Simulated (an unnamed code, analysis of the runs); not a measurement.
# A defect in a wire: Pt wire along [110], 2 atoms a period, Au in place of one Pt, part 4 of 4

Wanted: the relaxed defect and the transmission past it, beside the channels of the perfect wire.

unnamed code; DFT PBE, plane waves, PAW; relaxation of a wire's period (the session's first sound run).

So far, conductance of the junction (G₀): step 5 (transmission between the leads) 3.49. Also conductance of the lead as this run defines it (G₀): step 3 (the perfect wire) 6.83.

### Step 6. Landauer integrals (continued)

The two levels move by half the bias each and T(E) is held rigid. Current from the zero-bias T(E) against bias:

| bias (V) | current from the zero-bias T(E) (μA) |
| --- | --- |
| 0.000 | 0 |
| 0.100 | 26.8 |
| 0.200 | 52.6 |
| 0.300 | 76.2 |
| 0.400 | 98.2 |
| 0.500 | 119 |
| 0.600 | 139 |
| 0.700 | 159 |
| 0.800 | 177 |
| 0.900 | 195 |
| 1.000 | 212 |
| 1.100 | 230 |
| 1.200 | 248 |
| 1.300 | 267 |
| 1.400 | 286 |
| 1.500 | 305 |
| 1.600 | 325 |
| 1.700 | 346 |
| 1.800 | 367 |
| 1.900 | 388 |

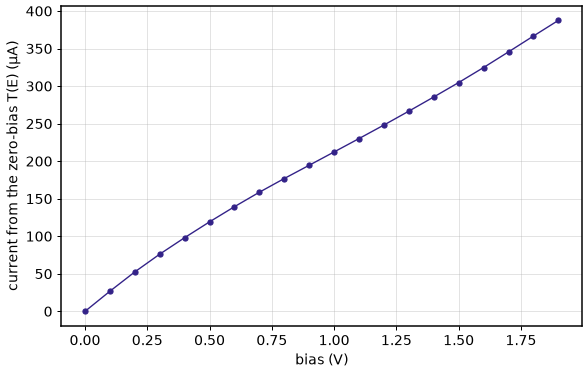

Current from the zero-bias T(E), plotted against bias.

By hand, Mott's formula: S = −(π²k²T/3e) d ln T/dE, and π²k²T/3e = 7.33 μV/K × eV at 300 K. The computed T is 3.49 at -0.070 eV and 3.37 at +0.070 eV, so d ln T/dE ≈ -0.251 per eV and S ≈ 1.84 μV/K, against 0.868 from the integrals.

The thermopower is 0.868 μV/K. The Lorenz ratio is 0.95, where the Wiedemann-Franz law gives 1. Moving the level by up to 0.1 eV either way gives -14 to 10 μV/K.

### Step 7. A varied input: output.transmission.reduced_basis = false

This step: DFT PBE, plane waves, PAW; channels and complex bands of a perfect wire; changed: output.transmission.reduced_basis = false (unnamed code).

System of this step: Pt wire along [110], 2 atoms a period. The cell holds 2 atoms: 2 Pt. Its edges and angles: a = 8.785 Å, b = 8.204 Å, c = 2.481 Å, α = 90.0°, β = 90.0°, γ = 90.0°. Vacuum lies along a and b. The structure's axis is c.

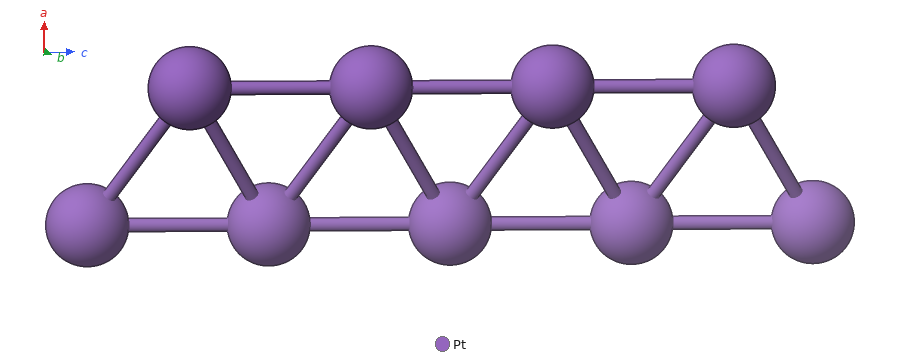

The cell of this step (platinum purple). 1×1×4 cells are drawn. Some periodic images of atoms are drawn too.

The atoms of the run on the perfect lead are kept and the input is varied, to see whether the result depends on it.

Input file input.yaml:

```yaml
crystal:
  lattice:
    - [8.785, 0.0, 0.0]
    - [0.0, 8.204, 0.0]
    - [0.0, 0.0, 2.4805453072]
  atoms:
    - { symbol: Pt, position: [0.391533474, 0.418348974, 0.0] }
    - { symbol: Pt, position: [0.608466526, 0.581603117, 0.5] }
kpoints:
  mp_grid: { grid: [1, 1, 33] }
scf:
  occupations: { method: fermi_dirac, width: 0.05 }
hamiltonian:
  xc: pbe
output:
  transmission:
    e_range: [-1.26, 1.26]
    de: 0.035
    kmesh: [1, 1]
    reduced_basis: false
    leads: [[0, 0]]
basis:
  ecutwfc: "350 eV"
```

Launch:

```sh
> dft run input.yaml --threads 4 --pin off --max-ram 16384MiB --backend cpu --events-out ev --progress --plain --runs-dir out
```

Numbers of over 12 decimals in the logs are rounded to 6 here.

The log of the run:

```text
[...]
Crystal: 2 atoms, lattice volume = 178.778 Å³
Basis set: ecut = 350 eV, 2677 PW (Γ)
Bands: 22, of which v1, the nominal top of the filled ones, is band 18 counted from 1 (17 counted from 0)
Symmetry: 4 space group operations
[...]
k-points: 17 of 33
[...]
SCF iter   1: F=—  HF=-25042.237641 eV  |F-HF|=—  |Δ(HF+E_count)|=         —  Δρ=1.30e-2  dr2=1.57e-1  ethr=1.77e-3  ⟨swp⟩=5.9  Hψ=1686  notcnv=0
[...]
SCF iter   8: F=-25042.200249 eV  HF=-25042.200249 eV  |F-HF|=1.17e-8  |Δ(HF+E_count)|=   1.20e-7  Δρ=4.58e-6  dr2=3.66e-8  ethr=2.78e-10  ⟨swp⟩=3.6  Hψ=983  notcnv=0
SCF 1 converged in 8 iterations: F = -25042.200249 eV  dr2 = 3.66e-8
[...]
transmission: 5 of 5 steps passed
SCF converged after 8 iterations
Free energy (F): -25042.200249 eV
[...]
Internal energy: -25042.158153 eV  (E = F + TS)
E sigma→0 (E₀):  -25042.179201 eV
Entropy (-TS):   -0.042095 eV (-21.048 meV/atom)
Fermi energy:    -0.957179 eV
[...]
--- Band table (eV; the first three rows and the last of 17) ---
  k-point 0: bands = [... 14 lower, -1.8596, -1.7394, -1.0954, -0.6497, -0.3294, 0.0715, 1.8049, 1.9131]
  k-point 1: bands = [... 14 lower, -1.9345, -1.7460, -1.0006, -0.6911, -0.4148, -0.0367, 1.8865, 2.0221]
  k-point 2: bands = [... 14 lower, -1.9580, -1.7702, -0.8048, -0.7977, -0.6387, -0.3013, 2.1005, 2.2913]
  k-point 16: bands = [... 14 lower, -1.5469, -1.4747, -0.9216, -0.8940, 3.3708, 3.8907, 6.8983, 7.2109]
--- Transmission ---
  basis      : 535 plane waves across, 5 finite elements along
  points     : 1, standing for a mesh of 1 x 1
[...]
crystal 0  : Pt2, at the sites [0, 0], period 2.4805 Å: whole cells are its period
[...]
filled         : 3.4 meV under the level at which it is neutral
    channels       : 7.000000e0 a spin
[...]
```

Run time: 3.8 min. Hardware: 4 threads of Arm Neoverse V1, shared host; peak memory 2.2 GiB.

This step gave:

- energy at zero smearing: -25042.1792 eV

Open channels of the lead, one spin against energy, zero at the Fermi level:

| energy (eV) | open channels of the lead, one spin |
| --- | --- |
| -1.190 | 7 |
| -1.085 | 7 |
| -1.015 | 6 |
| -0.910 | 8 |
| -0.805 | 9 |
| -0.700 | 8 |
| -0.595 | 8 |
| -0.490 | 8 |
| -0.385 | 6 |
| -0.315 | 6 |
| -0.210 | 6 |
| -0.105 | 7 |
| 0.000 | 7 |
| 0.105 | 5 |
| 0.210 | 5 |
| 0.315 | 4 |
| 0.385 | 4 |
| 0.490 | 4 |
| 0.595 | 4 |
| 0.700 | 3 |
| 0.805 | 3 |
| 0.910 | 3 |
| 1.015 | 3 |
| 1.085 | 2 |
| 1.190 | 2 |

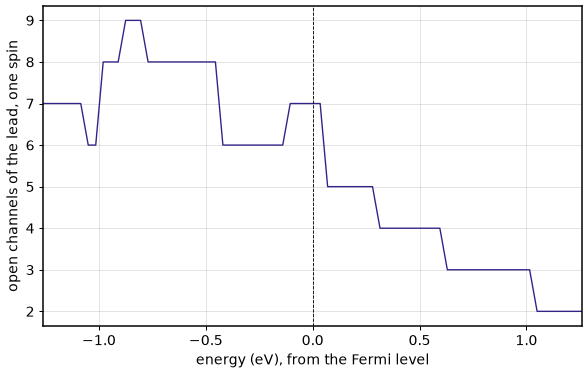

Open channels of the lead, one spin against energy.

It took 3.8 min against 22 s for the run it varies, and the conductance is 6.83 G₀ against 6.83 G₀.

The channels at the energy nearest the Fermi level, one spin and conductance of the lead as this run defines it stay within 0.2 % plus 0.001 of the run it varies.

### Step 8. Outcome

| Item | Value |
| --- | --- |
| conductance of the perfect wire | 6.83 G₀ |
| conductance, Au in place of one Pt | 3.49 G₀ |
| thermopower, Au in place of one Pt | 0.868 μV/K |

What this shows: Summed over the computed window, 49 % of the lead's open channels pass the defect; the conductance at 300 K is 3.49 G₀. With Au in place of one Pt, 51 % of the conductance of that run's own lead (6.83 G₀) is left. Transport is coherent and elastic here: the atoms are frozen, so scattering by vibrations plays no part. In the perfect wire the moments were started parallel, and no opposed start was run. With Au in place of one Pt several atoms of the wire itself moved far in the relaxation, so the changed stretch between the held leads may scatter as well as the defect. The free region is short: held atoms still bear up to 0.9 eV/Å after a relaxation. Spin-orbit coupling is left out, which matters for the bands of heavy atoms. A junction with open d shells ran without spin, after the few moments seeded in its relaxation died away; moments on all d atoms were not tried. A cutoff under the files' recommended one was taken to save time; its effect on T(E) was not tested here. A cell with an odd number of electrons ran without spin; a level of the scatterer near the Fermi level could split if spin were allowed.

[Logs are printed without paths, hosts, clocks, repeated set-up lines and the standing remarks that a program may print on its own settings, such as how far it seeks lower states.]

[Hosts, paths, dates, database ids (printed as entryN), source tags and the programs' standing remarks are cut or masked in the printed files.]
